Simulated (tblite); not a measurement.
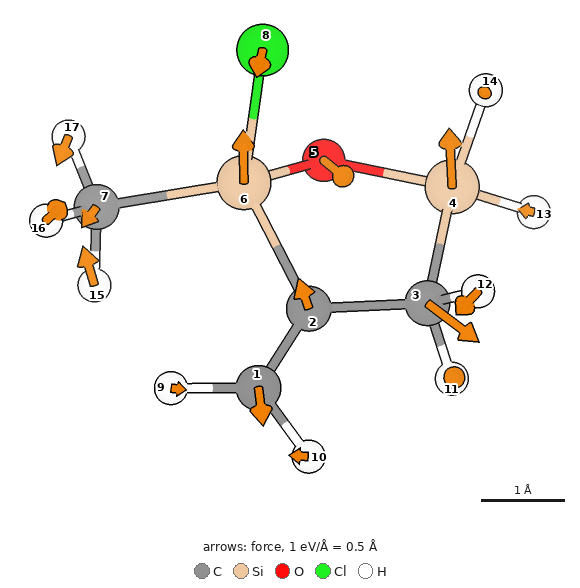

Starting geometry of C₄H₉ClOSi₂ with the computed forces as orange arrows. The picture is a ball-and-stick view, seen at a tilt.

These are results of tblite, GFN2-xTB geometry optimisation, gas phase, not measurements. 

What follows when this structure is relaxed?

Answer. It isn't relaxed: the largest force vector, on O5, is 2.32 eV/Å. The final displacements have little in common with the starting forces (cosine between the two patterns 0.25). The atom that moves furthest after the best rigid fit is H13 (1.11 Å). Largest moves by element: H 1.11 Å, O 0.75 Å, Cl 0.73 Å, Si 0.30 Å, C 0.25 Å. Some distances before and after: Si6–Cl8 2.097 → 2.016 Å, O5–Si6 1.719 → 1.639 Å, Si4–O5 1.709 → 1.640 Å, C3–Si4 1.856 → 1.910 Å. Bond angles that change, for instance: Si4–O5–Si6 101.5° → 120.1°, O5–Si4–H13 114.3° → 106.0°, Si4–C3–H11 106.5° → 114.7°. Among other motions, torsion angles change about Si4–O5 by about 45°, C3–Si4 by about 40°, O5–Si6 by about 35°. Over 101 geometry steps the energy falls by 0.826 eV.

The GFN2-xTB geometry optimisation behind this (17 atoms in its input) took 0.85 s (wall time) on one thread of Arm Neoverse V2, with a peak memory of 0.18 GiB. The host was shared with other jobs, which can slow a run.
